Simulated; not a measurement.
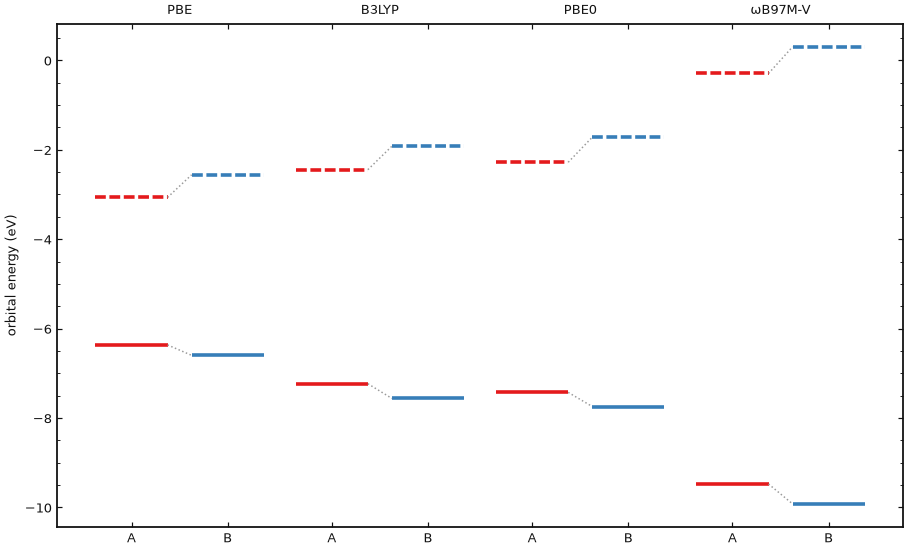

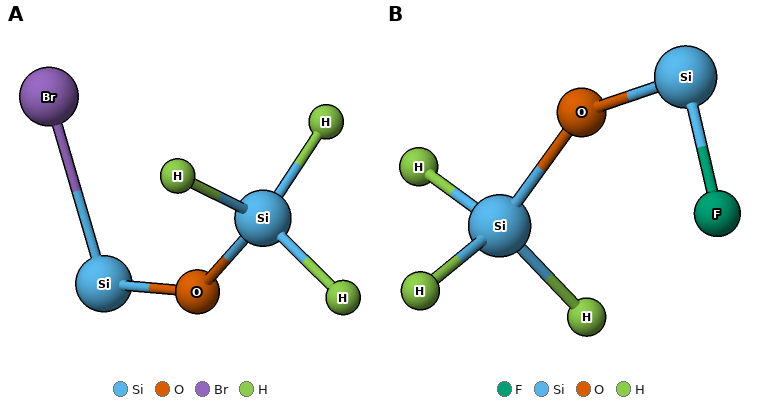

One change: A, Si₂H₃OBr (SMILES [SiH3]O[Si]Br), becomes B, Si₂H₃OF (SMILES F[Si]O[SiH3]). Br on Si is replaced by F. HOMO (solid) and LUMO (dashed) computed in def2-TZVPP at PBE0-D4/def2-TZVP geometries, both minima by their frequencies, gas phase. Empty levels above zero depend strongly on the basis.

Question: What does the change do to HOMO and LUMO?

Answer: PBE: the HOMO falls by 0.23 eV, the LUMO rises by 0.51 eV, and the separation goes from 3.30 to 4.04 eV. B3LYP: the HOMO falls by 0.33 eV, the LUMO rises by 0.53 eV, and the separation goes from 4.79 to 5.64 eV. PBE0: the HOMO falls by 0.32 eV, the LUMO rises by 0.56 eV, and the separation goes from 5.15 to 6.02 eV. ωB97M-V: the HOMO falls by 0.45 eV, the LUMO rises by 0.60 eV, and the separation goes from 9.18 to 10.22 eV.

Question: Do the functionals agree on the effect?

Answer: They agree on the direction for both levels; the HOMO shift lies between −0.45 and −0.23 eV and the LUMO shift between 0.51 and 0.60 eV, while the separations themselves differ by up to 6.2 eV between functionals.

Caveats: one conformer of each flexible molecule.
